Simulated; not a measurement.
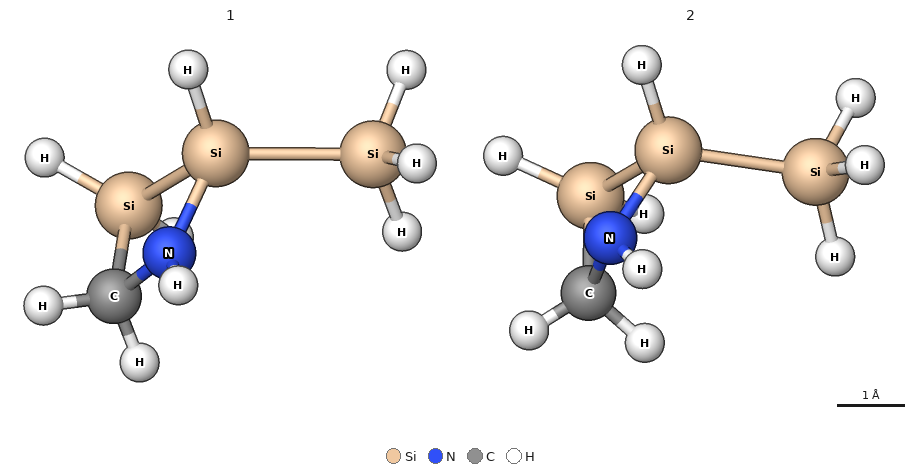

Two geometries of CH₉NSi₃, drawn at one scale. One is the start of a relaxation, the other its converged end. A ball-and-stick model, seen from a free direction.

Method: RKS B3LYP-D4/def2-SVP. Set-up: no spin polarisation; force threshold 0.015 eV/Å; at most 40 steps.

> Which one is relaxed?

Structure 1 is the relaxed one. The run was meant to prepare an end point of a later path (torsion) calculation, from a guessed geometry; whether the relaxed structure still is that end point isn't judged here. The atom that moves furthest after the best rigid fit is an H atom (0.74 Å). By element the largest moves are H 0.74 Å, N 0.40 Å, Si 0.38 Å, C 0.24 Å. Near-neighbour distances that change, for instance: Si–Si 2.225 → 2.347 Å, Si–Si 2.247 → 2.357 Å, C–N 1.551 → 1.470 Å, H–Si 1.426 → 1.495 Å. Among the angles between lasting bonds that change: Si–N–H 114.5° → 130.7°, Si–N–C 100.2° → 110.5°, Si–Si–Si 110.3° → 119.4°. Among other motions, torsion angles change about C–Si by about 20°. After 12 accepted moves (13 points after the start) the energy has fallen by 69.7 kJ/mol. Largest force component: 2.8 eV/Å at the start, 0.012 eV/Å at the end. The line search rejected the trial step at point 3 of the run, counted from 0. Cost: 55 s on 2 threads of Arm Neoverse V2, on a shared host, peak memory 0.32 GiB.
